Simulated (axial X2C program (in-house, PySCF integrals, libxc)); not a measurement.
# Relativistic diatomic calculation, with input and output: Ge₂⁻

- system: Ge₂⁻, single determinant with M_S = 1/2 and |Λ| = 0 (not the lowest found).
- method: PBE0, spin-free X2C-1e, Ge dyall-acv3z (cores contracted) (axial X2C program (in-house, PySCF integrals, libxc))

Input file:
```
{"zs": [32, 32], "q": -1, "bas": ["dyall-acv3z", "dyall-acv3z"], "levels": ["PBE0", "HF", "LDA"], "cc": true, "r0": 2.42, "thr": -1.0, "nmax": 90, "npts": 10, "nst": 2, "ntry": 6}
```

The line is the task of a batch: nuclear charges, charge, bases, the levels to run, a first guess of the distance and further settings. This report covers PBE0 without spin-orbit coupling. The log is that of the reference distance 2.291 Å, started from orbitals converged before.

Hardware: 1 thread of AMD EPYC (Zen 3), 24 GiB of memory available, shared host.

Launched within a batch (the task file carries these settings):
```bash
python <driver script> task.json out
```

Output:
```
spin-free X2C-1e  PBE0
basis functions 248  fitting functions 1374  grid points 5802
iter        total energy     max residual
   1      -4197.226240392     6.62e-05
   2      -4197.226240443     2.32e-05
   3      -4197.226240448     7.02e-06
converged
one-electron -6331.47202206  Coulomb 2057.78521519  exact exchange -39.27370229  xc functional -120.79015904  nuclear repulsion 236.52442775
```

The points of the curve:

| R (Å) | E (hartree) | dipole (D; origin at the first atom, positive when the second is positive) | highest filled (eV) | lowest empty (eV) |
| --- | --- | --- | --- | --- |
| 2.154 | −4197.227812 | −5.17 | −0.36 | 1.38 |
| 2.222 | −4197.228285 | −5.34 | −0.31 | 1.32 |
| 2.291 | −4197.226240 | −5.50 | −0.27 | 1.27 |
| 2.371 | −4197.221526 | −5.69 | −0.23 | 1.21 |
| 2.451 | −4197.215046 | −5.89 | −0.20 | 1.17 |

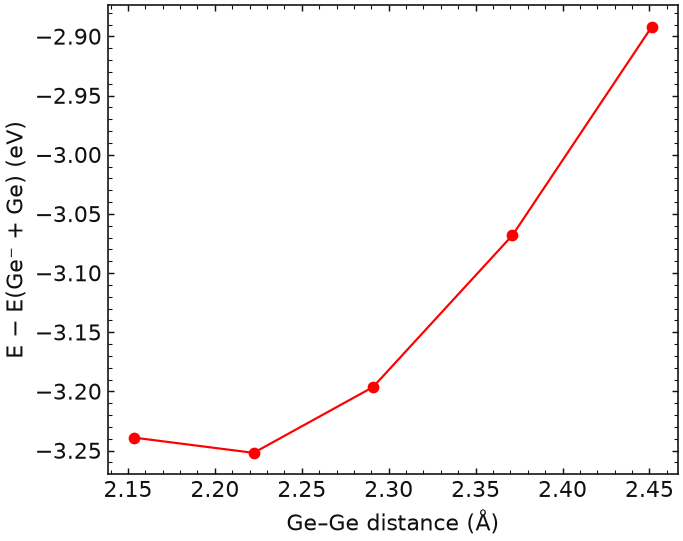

Figure 1. Energy at 5 bond lengths, for one set of occupations held fixed; the line joins the points. The lowest point is at 2.22 Å; the points are too few or too rough near it for spectroscopic constants. The lowest point lies 3.25 eV below Ge⁻ + Ge.

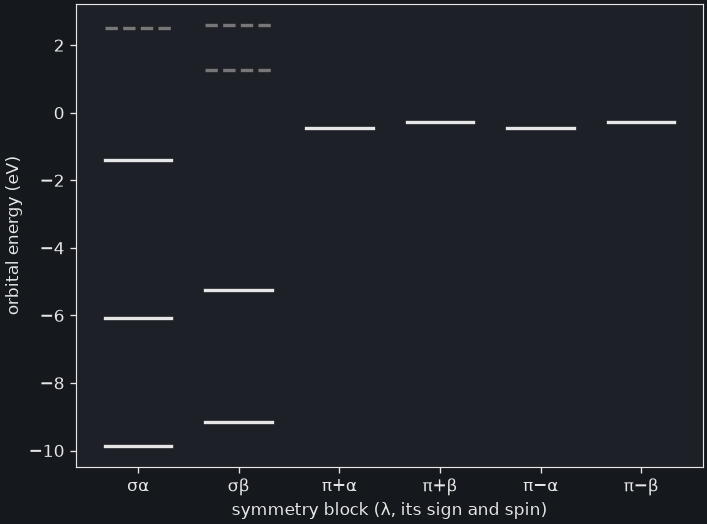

Figure 2. Orbital energies near the frontier at 2.29 Å, filled (solid) and empty (dashed); a label such as π−α means λ = −1 and α spin. The highest filled orbital (π+β; 46 % Ge p, 46 % Ge p) lies at −0.27 eV, the lowest empty one (σβ; 39 % Ge p, 39 % Ge p) at 1.27 eV.

Key numbers:

```
                    quantity      value
                     outcome  converged
largest ⟨S²⟩ along the curve       0.76
                   wall time       10 s
                 peak memory   0.69 GiB
```

Notes:

To bear in mind: 5 of the 10 points asked for were kept.
